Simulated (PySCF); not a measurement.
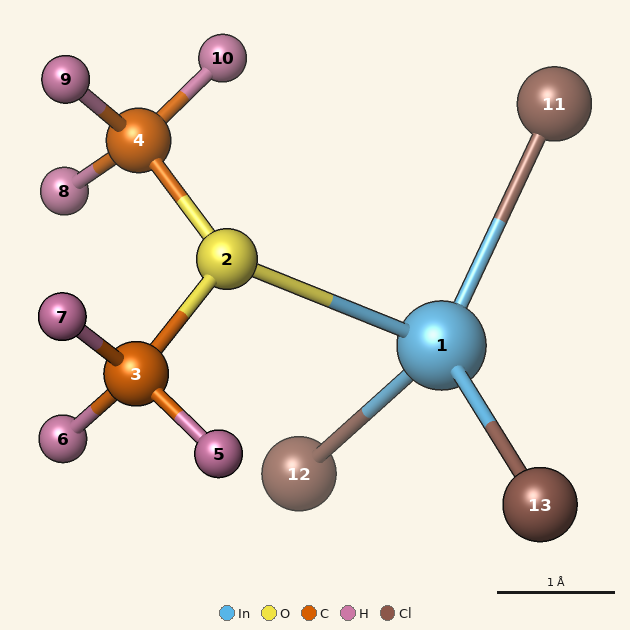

Orthographic view. Distant atoms are faded towards the background colour. The geometry was computed by an optimisation with PBE0-D3(BJ)/def2-SVP. No frequency run is at hand to confirm it as a minimum.

Write a Z-matrix (Å, degrees) in the order of the atom numbers, with these reference atoms: 2 to 1; 3 to 2, 1; 4 to 2, 3, 1; 5 to 3, 2, 4; 6 to 3, 5, 2; 7 to 3, 5, 6; 8 to 4, 2, 3; 9 to 4, 8, 2; 10 to 4, 9, 8; 11 to 1, 2, 4; 12 to 1, 2, 4; 13 to 1, 2, 4.

```
In 
O    1   2.263
C    2   1.421   1   116.6
C    2   1.420   3   114.7   1   141.0
H    3   1.098   2   106.9   4  -177.2
H    3   1.102   5   109.9   2   120.0
H    3   1.101   5   109.7   6   121.3
H    4   1.102   2   110.6   3   -62.6
H    4   1.101   8   110.2   2  -121.2
H    4   1.098   9   109.7   8   121.1
Cl   1   2.341   2    99.0   4    48.8
Cl   1   2.343   2    94.5   4   -70.3
Cl   1   2.339   2    97.4   4   172.9
```

The PBE0-D3(BJ)/def2-SVP geometry optimisation behind this (13 atoms in its input) took 7.7 min on one thread of Arm Neoverse V2, with a peak memory of 0.63 GiB. The host was shared with other jobs.
